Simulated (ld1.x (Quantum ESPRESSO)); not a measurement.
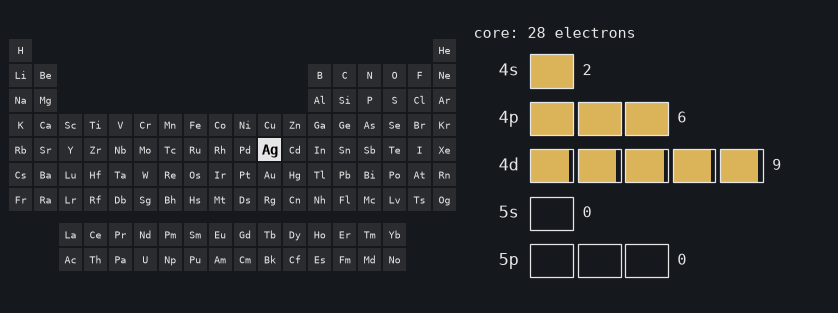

**Figure 1.** Left, the place of silver in the periodic table; right, the valence shells of the reference configuration: a box for each of the 2l + 1 orbitals, shaded by the share of the shell that is filled, with the electron count at the right.

Ag: pseudopotential generation (part 1 of 2)

System: silver (Ag, Z = 47), core [Ar] 3d10, reference valence 4s2 4p6 4d9 5s0 5p0 (an ion of charge +2), valence charge 19.
Method: PAW potential, LDA (PZ), fully relativistic, made with ld1.x (Quantum ESPRESSO) 7.5.

## Summary

- outcome: generated
- largest excitation error: +3.9 meV (all-electron minus pseudo) for 4s2 4p6 4d9 5s2 5p0, out of 7 test configurations
- density cutoff estimated by the generator: 221 Ry
- range over which the phases arctan(r u′/u) at the test radius agree within 0.05 rad (a looser test near the poles than one of phase shifts): s: over the whole range computed; p1/2: over the whole range computed; p3/2: over the whole range computed; d3/2: up to about 4.4 Ry; d5/2: up to about 4.4 Ry
- hardware: 1 CPU thread, shared host
- wall time: 2.7 s

## Notes

No test for ghost states or cutoffs was run on this potential, so its soundness isn't shown.

## Input file
```
 &input
   title='Ag', zed=47., rel=2, dft='PZ', iswitch=3,
   config='[Kr] 4d9 5s0 5p0', rel_dist='average',
   nld=5, rlderiv=1.75, eminld=-11.0, emaxld=5.0, deld=0.04
 /
 &inputp
   pseudotype=3, lpaw=.true., tm=.true., lloc=-1, rcloc=1.20,
   nlcc=.true., new_core_ps=.true.,
   which_augfun='PSQ', rmatch_augfun_nc=.true.,
   file_pseudopw='Ag.UPF', file_wfcaegen='ae.wfc', file_wfcncgen='nc.wfc', file_beta='beta', file_chi='chi', file_wfcusgen='us.wfc'
 /
6
4S  1  0   2.00   0.00  1.50  1.60  0.0
5S  2  0   0.00   0.00  1.50  1.60  0.0
4P  2  1   6.00   0.00  1.30  1.45  0.0
5P  3  1   0.00   0.00  1.30  1.45  0.0
4D  3  2   9.00   0.00  1.40  1.50  0.0
4D  3  2   0.00  -1.55  1.40  1.50  0.0
 &test
   configts(1)='4s2 4p6 4d9 5s0 5p0'
 /
```

## Input of the test run
```
 &input
   title='Ag', zed=47., rel=2, dft='PZ', iswitch=2,
   config='[Kr] 4d9 5s0 5p0', rel_dist='average'
 /
 &test
   file_pseudo='Ag.UPF', nconf=8,
   configts(1)='4s2 4p6 4d9 5s0 5p0',
   configts(2)='4s2 4p6 4d10 5s1 5p0',
   configts(3)='4s2 4p6 4d10 5s0 5p0',
   configts(4)='4s2 4p6 4d8 5s0 5p0',
   configts(5)='4s2 4p6 4d9 5s2 5p0',
   configts(6)='4s2 4p6 4d7 5s0 5p0',
   configts(7)='4s2 4p6 4d10 5s0 5p1',
   configts(8)='4s2 4p6 4d9 5s1 5p1'
 /
```

Command:
```bash
ld1.x < Ag.in > Ag.out
```

## The program's output
```
     Program LD1 v.7.5
     --------------------------- All-electron run ----------------------------

     Ag
     dirac relativistic calculation

     atomic number is 47.00
     dft =PZ   lsd =0 sic =0 latt =0  beta=0.20 tr2=1.0E-14
     Exchange-correlation= PZ
                           (   1   1   0   0   0   0   0)
     mesh =1237 r(mesh) =  99.46963 a.u. xmin = -7.00 dx = 0.01250
     1 Ry =  13.60569312 eV, c = 137.03599908

     n l j   nl                  e(Ry)          e(Ha)          e(eV)
     Spin orbit split results
     1 0 0.5 1S 1( 2.00)     -1860.0288      -930.0144    -25306.9814
     2 0 0.5 2S 1( 2.00)      -275.2928      -137.6464     -3745.5497
     2 1 0.5 2P 1( 2.00)      -256.0992      -128.0496     -3484.4070
     2 1 1.5 2P 1( 4.00)      -243.2324      -121.6162     -3309.3453
     3 0 0.5 3S 1( 2.00)       -51.8055       -25.9028      -704.8500
     3 1 0.5 3P 1( 2.00)       -44.1615       -22.0807      -600.8477
     3 1 1.5 3P 1( 4.00)       -41.8904       -20.9452      -569.9474
     4 0 0.5 4S 1( 2.00)        -8.6423        -4.3211      -117.5841
     4 1 0.5 4P 1( 2.00)        -6.2221        -3.1111       -84.6564
     4 1 1.5 4P 1( 4.00)        -5.8394        -2.9197       -79.4487
     3 2 1.5 3D 1( 4.00)       -28.3048       -14.1524      -385.1064
     3 2 2.5 3D 1( 6.00)       -27.8469       -13.9235      -378.8766
     4 2 1.5 4D 1( 3.60)        -2.1695        -1.0847       -29.5175
     4 2 2.5 4D 1( 5.40)        -2.1237        -1.0619       -28.8949
     5 0 0.5 5S 1( 0.00)        -1.5530        -0.7765       -21.1303
     5 1 0.5 5P 1( 0.00)        -1.0892        -0.5446       -14.8187
     5 1 1.5 5P 1( 0.00)        -1.0534        -0.5267       -14.3325
     Averaged results
     1 0     1S 1( 2.00)     -1860.0288      -930.0144    -25306.9814
     2 0     2S 1( 2.00)      -275.2928      -137.6464     -3745.5497
     2 1     2P 1( 6.00)      -247.5213      -123.7607     -3367.6992
     3 0     3S 1( 2.00)       -51.8055       -25.9028      -704.8500
     3 1     3P 1( 6.00)       -42.6474       -21.3237      -580.2475
     4 0     4S 1( 2.00)        -8.6423        -4.3211      -117.5841
     4 1     4P 1( 6.00)        -5.9670        -2.9835       -81.1846
     3 2     3D 1(10.00)       -28.0301       -14.0150      -381.3685
     4 2     4D 1( 9.00)        -2.1420        -1.0710       -29.1440
     5 0     5S 1( 0.00)        -1.5530        -0.7765       -21.1303
     5 1     5P 1( 0.00)        -1.0653        -0.5327       -14.4946

     final scf error:  4.9E-15 reached in  26 iterations

     Etot =  -10622.431668 Ry,   -5311.215834 Ha, -144525.545496 eV

     Ekin =   11114.068470 Ry,    5557.034235 Ha,  151214.604946 eV
     Encl =  -25697.195094 Ry,  -12848.597547 Ha, -349628.150574 eV
     Eh   =    4248.260021 Ry,    2124.130011 Ha,   57800.522153 eV
     Exc  =    -287.565064 Ry,    -143.782532 Ha,   -3912.522020 eV

     normalization and overlap integrals

     s(1S/1S) =  1.000000  <r> =   0.0311  <r2> =    0.0013  r(max) =   0.0202
     s(2S/2S) =  1.000000  <r> =   0.1347  <r2> =    0.0214  r(max) =   0.1136
     s(2P/2P) =  1.000000  <r> =   0.1142  <r2> =    0.0160  r(max) =   0.0885
     s(2P/2P) =  1.000000  <r> =   0.1192  <r2> =    0.0173  r(max) =   0.0930
     s(3S/3S) =  1.000000  <r> =   0.3690  <r2> =    0.1559  r(max) =   0.3328
     s(3P/3P) =  1.000000  <r> =   0.3604  <r2> =    0.1512  r(max) =   0.3206
     s(3P/3P) =  1.000000  <r> =   0.3714  <r2> =    0.1603  r(max) =   0.3287
     s(4S/4S) =  1.000000  <r> =   0.9090  <r2> =    0.9371  r(max) =   0.8186
     s(4P/4P) =  1.000000  <r> =   0.9735  <r2> =    1.0865  r(max) =   0.8606
     s(4P/4P) =  1.000000  <r> =   1.0047  <r2> =    1.1574  r(max) =   0.8824
     s(3D/3D) =  1.000000  <r> =   0.3440  <r2> =    0.1411  r(max) =   0.2725
     s(3D/3D) =  1.000000  <r> =   0.3475  <r2> =    0.1439  r(max) =   0.2759
     s(4D/4D) =  1.000000  <r> =   1.3016  <r2> =    2.0302  r(max) =   1.0124
     s(4D/4D) =  1.000000  <r> =   1.3183  <r2> =    2.0835  r(max) =   1.0252
     s(5S/5S) =  1.000000  <r> =   2.4974  <r2> =    7.0176  r(max) =   2.1976
     s(5P/5P) =  1.000000  <r> =   2.9599  <r2> =    9.9021  r(max) =   2.5853
     s(5P/5P) =  1.000000  <r> =   3.0409  <r2> =   10.4449  r(max) =   2.6508

     ------------------------ End of All-electron run ------------------------

     --------------------- Generating PAW atomic setup --------------------

      Generating local potential from pseudized AE potential:
      Matching radius rcloc =   1.2000

      Local pseudo, rcloc= 1.191 Estimated cut-off energy=    17.19 Ry

      Computing core charge for nlcc:

       r > 0.59 : true rho core
      Core charge pseudized with two Bessel functions
      Integrated core pseudo-charge :  17.24

     Fully relativistic calculation: |psi|^2

     Wfc 4S LC norm =  0.99955222 SC norm =  0.00044733 missing  0.00000044
     Speed at rcutus      0.742 a.u.,  v/c =  0.005414,  (v/c)^2 = -0.00002931

     Wfc 5S LC norm =  0.99993355 SC norm =  0.00006100 missing  0.00000544
     Speed at rcutus      0.924 a.u.,  v/c =  0.006743,  (v/c)^2 =  0.00004547

     Wfc 4P LC norm =  0.99960933 SC norm =  0.00039031 missing  0.00000037
     Speed at rcutus      0.578 a.u.,  v/c =  0.004216,  (v/c)^2 = -0.00001778

     Wfc 4P LC norm =  0.99962981 SC norm =  0.00036869 missing  0.00000150
     Speed at rcutus      0.473 a.u.,  v/c =  0.003453,  (v/c)^2 = -0.00001192

     Wfc 5P LC norm =  0.99995220 SC norm =  0.00004576 missing  0.00000204
     Speed at rcutus      0.492 a.u.,  v/c =  0.003592,  (v/c)^2 =  0.00001291

     Wfc 5P LC norm =  0.99995421 SC norm =  0.00003766 missing  0.00000813
     Speed at rcutus      0.410 a.u.,  v/c =  0.002989,  (v/c)^2 =  0.00000894

     Wfc 4D LC norm =  0.99977131 SC norm =  0.00022857 missing  0.00000011
     Speed at rcutus      1.271 a.u.,  v/c =  0.009278,  (v/c)^2 =  0.00008607

     Wfc 4D LC norm =  0.99977652 SC norm =  0.00021554 missing  0.00000794
     Speed at rcutus      1.289 a.u.,  v/c =  0.009410,  (v/c)^2 =  0.00008854
      Wfc-us  4S rcutus= 1.608  Estimated cut-off energy=    21.81 Ry
      Wfc-us  5S rcutus= 1.608  Estimated cut-off energy=    44.59 Ry
      Wfc-us  4P rcutus= 1.455  Estimated cut-off energy=    39.90 Ry
      Wfc-us  4P rcutus= 1.455  Estimated cut-off energy=    39.65 Ry
      Wfc-us  5P rcutus= 1.455  Estimated cut-off energy=    72.85 Ry
      Wfc-us  5P rcutus= 1.455  Estimated cut-off energy=    71.37 Ry
      Wfc-us  4D rcutus= 1.492  Estimated cut-off energy=    51.98 Ry
      Wfc-us  4D rcutus= 1.492  Estimated cut-off energy=    51.91 Ry
      Wfc-us  4D rcutus= 1.492  Estimated cut-off energy=    54.55 Ry
      Wfc-us  4D rcutus= 1.492  Estimated cut-off energy=    54.19 Ry

     Required augmentation: PSQ   radius:    1.600000

     Q pseudized with Bessel functions
     Expected ecutrho=     221.3932 due to l1=  2   l2=  2

     Estimated PAW energy = -545.699498 Ryd

     The PAW screened D coefficients
    13.25234    11.30916     0.00000     0.00000     0.00000     0.00000
     0.00000     0.00000     0.00000     0.00000
    11.30916     7.76434     0.00000     0.00000     0.00000     0.00000
     0.00000     0.00000     0.00000     0.00000
     0.00000     0.00000     2.60661     0.00000     2.36942     0.00000
     0.00000     0.00000     0.00000     0.00000
     0.00000     0.00000     0.00000     3.19592     0.00000     2.16226
     0.00000     0.00000     0.00000     0.00000
     0.00000     0.00000     2.36942     0.00000     1.12785     0.00000
     0.00000     0.00000     0.00000     0.00000
     0.00000     0.00000     0.00000     2.16226     0.00000     0.95853
     0.00000     0.00000     0.00000     0.00000
     0.00000     0.00000     0.00000     0.00000     0.00000     0.00000
    -0.10888     0.00000    -0.05829     0.00000
     0.00000     0.00000     0.00000     0.00000     0.00000     0.00000
     0.00000    -0.05371     0.00000    -0.02548
     0.00000     0.00000     0.00000     0.00000     0.00000     0.00000
    -0.05829     0.00000    -0.02793     0.00000
     0.00000     0.00000     0.00000     0.00000     0.00000     0.00000
     0.00000    -0.02548     0.00000    -0.00879

     The PAW descreened D coefficients (US)
     5.63115     0.68628     0.00000     0.00000     0.00000     0.00000
     0.00000     0.00000     0.00000     0.00000
     0.68628    -0.72114     0.00000     0.00000     0.00000     0.00000
     0.00000     0.00000     0.00000     0.00000
     0.00000     0.00000     2.76621     0.00000    -0.21441     0.00000
     0.00000     0.00000     0.00000     0.00000
     0.00000     0.00000     0.00000     2.32912     0.00000     0.19352
     0.00000     0.00000     0.00000     0.00000
     0.00000     0.00000    -0.21441     0.00000    -1.58031     0.00000
     0.00000     0.00000     0.00000     0.00000
     0.00000     0.00000     0.00000     0.19352     0.00000    -1.05708
     0.00000     0.00000     0.00000     0.00000
     0.00000     0.00000     0.00000     0.00000     0.00000     0.00000
     2.93983     0.00000     1.88015     0.00000
     0.00000     0.00000     0.00000     0.00000     0.00000     0.00000
     0.00000     2.84642     0.00000     1.82636
     0.00000     0.00000     0.00000     0.00000     0.00000     0.00000
     1.88015     0.00000     1.21300     0.00000
     0.00000     0.00000     0.00000     0.00000     0.00000     0.00000
     0.00000     1.82636     0.00000     1.17998

     ------------------- End of pseudopotential generation -------------------

     --------------------------- All-electron run ----------------------------

     Ag
     dirac relativistic calculation

     atomic number is 47.00
     dft = SLA  PZ   NOGX NOGC   lsd =0 sic =0 latt =0  beta=0.20 tr2=1.0E-14
     Exchange-correlation=  SLA  PZ   NOGX NOGC
                           (   1   1   0   0   0   0   0)
     mesh =1237 r(mesh) =  99.46963 a.u. xmin = -7.00 dx = 0.01250
     1 Ry =  13.60569312 eV, c = 137.03599908

     n l j   nl                  e(Ry)          e(Ha)          e(eV)
     Spin orbit split results
     1 0 0.5 1S 1( 2.00)     -1860.0288      -930.0144    -25306.9814
     2 0 0.5 2S 1( 2.00)      -275.2928      -137.6464     -3745.5497
     2 1 0.5 2P 1( 2.00)      -256.0992      -128.0496     -3484.4070
     2 1 1.5 2P 1( 4.00)      -243.2324      -121.6162     -3309.3453
     3 0 0.5 3S 1( 2.00)       -51.8055       -25.9028      -704.8500
     3 1 0.5 3P 1( 2.00)       -44.1615       -22.0807      -600.8477
     3 1 1.5 3P 1( 4.00)       -41.8904       -20.9452      -569.9474
     4 0 0.5 4S 1( 2.00)        -8.6423        -4.3211      -117.5841
     4 1 0.5 4P 1( 2.00)        -6.2221        -3.1111       -84.6564
     4 1 1.5 4P 1( 4.00)        -5.8394        -2.9197       -79.4487
     3 2 1.5 3D 1( 4.00)       -28.3048       -14.1524      -385.1064
     3 2 2.5 3D 1( 6.00)       -27.8469       -13.9235      -378.8766
     4 2 1.5 4D 1( 3.60)        -2.1695        -1.0847       -29.5175
     4 2 2.5 4D 1( 5.40)        -2.1237        -1.0619       -28.8949
     5 0 0.5 5S 1( 0.00)        -1.5530        -0.7765       -21.1303
     5 1 0.5 5P 1( 0.00)        -1.0892        -0.5446       -14.8187
     5 1 1.5 5P 1( 0.00)        -1.0534        -0.5267       -14.3325
     Averaged results
     1 0     1S 1( 2.00)     -1860.0288      -930.0144    -25306.9814
     2 0     2S 1( 2.00)      -275.2928      -137.6464     -3745.5497
     2 1     2P 1( 6.00)      -247.5213      -123.7607     -3367.6992
     3 0     3S 1( 2.00)       -51.8055       -25.9028      -704.8500
     3 1     3P 1( 6.00)       -42.6474       -21.3237      -580.2475
     4 0     4S 1( 2.00)        -8.6423        -4.3211      -117.5841
     4 1     4P 1( 6.00)        -5.9670        -2.9835       -81.1846
     3 2     3D 1(10.00)       -28.0301       -14.0150      -381.3685
     4 2     4D 1( 9.00)        -2.1420        -1.0710       -29.1440
     5 0     5S 1( 0.00)        -1.5530        -0.7765       -21.1303
     5 1     5P 1( 0.00)        -1.0653        -0.5327       -14.4946

     final scf error:  4.9E-15 reached in  26 iterations

     Etot =  -10622.431668 Ry,   -5311.215834 Ha, -144525.545496 eV

     Ekin =   11114.068470 Ry,    5557.034235 Ha,  151214.604946 eV
     Encl =  -25697.195094 Ry,  -12848.597547 Ha, -349628.150574 eV
     Eh   =    4248.260021 Ry,    2124.130011 Ha,   57800.522153 eV
     Exc  =    -287.565064 Ry,    -143.782532 Ha,   -3912.522020 eV

     normalization and overlap integrals

     s(1S/1S) =  1.000000  <r> =   0.0311  <r2> =    0.0013  r(max) =   0.0202
     s(2S/2S) =  1.000000  <r> =   0.1347  <r2> =    0.0214  r(max) =   0.1136
     s(2P/2P) =  1.000000  <r> =   0.1142  <r2> =    0.0160  r(max) =   0.0885
     s(2P/2P) =  1.000000  <r> =   0.1192  <r2> =    0.0173  r(max) =   0.0930
     s(3S/3S) =  1.000000  <r> =   0.3690  <r2> =    0.1559  r(max) =   0.3328
     s(3P/3P) =  1.000000  <r> =   0.3604  <r2> =    0.1512  r(max) =   0.3206
     s(3P/3P) =  1.000000  <r> =   0.3714  <r2> =    0.1603  r(max) =   0.3287
     s(4S/4S) =  1.000000  <r> =   0.9090  <r2> =    0.9371  r(max) =   0.8186
     s(4P/4P) =  1.000000  <r> =   0.9735  <r2> =    1.0865  r(max) =   0.8606
     s(4P/4P) =  1.000000  <r> =   1.0047  <r2> =    1.1574  r(max) =   0.8824
     s(3D/3D) =  1.000000  <r> =   0.3440  <r2> =    0.1411  r(max) =   0.2725
     s(3D/3D) =  1.000000  <r> =   0.3475  <r2> =    0.1439  r(max) =   0.2759
     s(4D/4D) =  1.000000  <r> =   1.3016  <r2> =    2.0302  r(max) =   1.0124
     s(4D/4D) =  1.000000  <r> =   1.3183  <r2> =    2.0835  r(max) =   1.0252
     s(5S/5S) =  1.000000  <r> =   2.4974  <r2> =    7.0176  r(max) =   2.1976
     s(5P/5P) =  1.000000  <r> =   2.9599  <r2> =    9.9021  r(max) =   2.5853
     s(5P/5P) =  1.000000  <r> =   3.0409  <r2> =   10.4449  r(max) =   2.6508

     ------------------------ End of All-electron run ------------------------

     Computing logarithmic derivative in   1.74390
     Computing logarithmic derivative in   1.74390
     Computing the partial wave expansion
     R is outside the sphere for l=    0 j= 0.50
     R is outside the sphere for l=    0 j= 0.50
     R is outside the sphere for l=    1 j= 0.50
     R is outside the sphere for l=    1 j= 0.50
     R is outside the sphere for l=    1 j= 1.50
     R is outside the sphere for l=    1 j= 1.50
     R is outside the sphere for l=    2 j= 1.50
     R is outside the sphere for l=    2 j= 1.50
     R is outside the sphere for l=    2 j= 2.50
     R is outside the sphere for l=    2 j= 2.50

     ---------------------- Testing the pseudopotential ----------------------

     Ag
     dirac relativistic calculation

     atomic number is 47.00   valence charge is 19.00
     dft = SLA  PZ   NOGX NOGC   lsd =0 sic =0 latt =0  beta=0.20 tr2=1.0E-14
     mesh =1237 r(mesh) =  99.46963 xmin = -7.00 dx = 0.01250

     n l  j  nl             e AE (Ry)       e PS (Ry)    De AE-PS (Ry)
     1 0 0.5 4S   1( 2.00)       -8.64227       -8.64228        0.00001
     2 1 0.5 4P   1( 2.00)       -6.22213       -6.22214        0.00001
     2 1 1.5 4P   1( 4.00)       -5.83937       -5.83938        0.00001
     3 2 1.5 4D   1( 3.60)       -2.16950       -2.16950        0.00000
     3 2 2.5 4D   1( 5.40)       -2.12374       -2.12376        0.00002
     2 0 0.5 5S   1( 0.00)       -1.55305       -1.55305        0.00000
     3 1 0.5 5P   1( 0.00)       -1.08916       -1.08913       -0.00002
     3 1 1.5 5P   1( 0.00)       -1.05342       -1.05341       -0.00001

     eps = 5.1E-16  iter =  4

     Etot =  -10622.431668 Ry,   -5311.215834 Ha, -144525.545496 eV
     Etotps =  -545.699553 Ry,    -272.849776 Ha,   -7424.620652 eV

     Ekin =     397.262620 Ry,     198.631310 Ha,    5405.033301 eV
     Encl =    -883.808813 Ry,    -441.904407 Ha,  -12024.831495 eV
     Ehrt =     228.411771 Ry,     114.205886 Ha,    3107.700464 eV
     Ecxc =    -287.565131 Ry,    -143.782565 Ha,   -3912.522922 eV
     (Ecc =     -80.407664 Ry,     -40.203832 Ha,   -1094.002007 eV)

     ---------------------- End of pseudopotential test ----------------------
```

## Output of the test run (extracts)
```
     ---------------------- Testing the pseudopotential ----------------------

     Ag
     dirac relativistic calculation

     atomic number is 47.00   valence charge is 19.00
     dft =SLA  PZ   NOGX NOGC   lsd =0 sic =0 latt =0  beta=0.20 tr2=1.0E-14
     mesh =1237 r(mesh) =  99.46963 xmin = -7.00 dx = 0.01250

     n l  j  nl             e AE (Ry)       e PS (Ry)    De AE-PS (Ry)
     1 0 0.5 4S   1( 2.00)       -8.64227       -8.64228        0.00001
     2 1 0.5 4P   1( 2.00)       -6.22213       -6.22214        0.00001
     2 1 1.5 4P   1( 4.00)       -5.83937       -5.83938        0.00001
     3 2 1.5 4D   1( 3.60)       -2.16950       -2.16950        0.00000
     3 2 2.5 4D   1( 5.40)       -2.12374       -2.12376        0.00002
     2 0 0.5 5S   1( 0.00)       -1.55305       -1.55305        0.00000
     3 1 0.5 5P   1( 0.00)       -1.08916       -1.08913       -0.00002
     3 1 1.5 5P   1( 0.00)       -1.05342       -1.05341       -0.00001

     eps = 5.1E-16  iter =  4

     Etot =  -10622.431668 Ry,   -5311.215834 Ha, -144525.545495 eV
     Etotps =  -545.699553 Ry,    -272.849776 Ha,   -7424.620652 eV

     Ekin =     397.262620 Ry,     198.631310 Ha,    5405.033301 eV
     Encl =    -883.808813 Ry,    -441.904407 Ha,  -12024.831495 eV
     Ehrt =     228.411771 Ry,     114.205886 Ha,    3107.700464 eV
     Ecxc =    -287.565131 Ry,    -143.782565 Ha,   -3912.522922 eV
     (Ecc =     -80.407664 Ry,     -40.203832 Ha,   -1094.002007 eV)

     ---------------------- End of pseudopotential test ----------------------
```

(Continued in part 2.)
